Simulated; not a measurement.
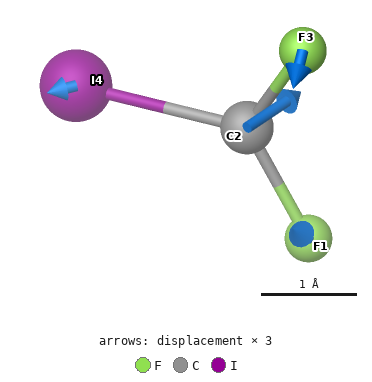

A relaxation of CIF$_{2}$ (multiplicity 2) (coarse preliminary run). The starting structure is drawn; blue arrows show the displacements, 3 times their true length. The two geometries are superimposed by the best rigid fit.

The picture is a ball-and-stick view, seen at a tilt.

The start comes from a force field.

Method: UKS PBE-D4/def2-SVP.

Input
```yaml
crystal:
  periodic: [false, false, false]
  atoms:
    - {symbol: F, position_ang: [1.241800, 0.170100, 0.771100]}
    - {symbol: C, position_ang: [0.073700, -0.125200, 0.079700]}
    - {symbol: F, position_ang: [-0.381400, -1.400800, 0.069800]}
    - {symbol: I, position_ang: [-0.878600, 1.295600, -0.941000]}
basis:
  gaussian: {orbitals: def2-SVP}
magnetization: {spin_polarized: true, initial_magnetization: 1}
hamiltonian: {xc: pbe, dispersion: d4}
relax: {f_tol: 0.03, max_steps: 200}
```

**Which element moves most?**

Carbon: up to 0.30 Å, against 0.15 Å for fluorine.

**What happened in the run?**

Over 6 accepted moves (7 points after the start) the energy falls by 0.674 eV. The largest force component goes from 1.7 to 0.019 eV/Å. The line search rejected the trial step at point 6 of the run, counted from 0. The atom that moves furthest after the best rigid fit is C2 (0.30 Å). By element the largest moves are C 0.30 Å, F 0.15 Å, I 0.11 Å. Near-neighbour distances that change, for instance: C2–I4 1.992 → 2.172 Å, F1–C2 1.389 → 1.324 Å, C2–F3 1.354 → 1.324 Å. Among the angles between lasting bonds that change: F1–C2–F3 119.1° → 110.1°, F1–C2–I4 120.4° → 114.2°.

Timing: the run behind this (4 atoms in its input) took 9.5 s (wall time) on 2 threads (processor not recorded). The program was a development build.
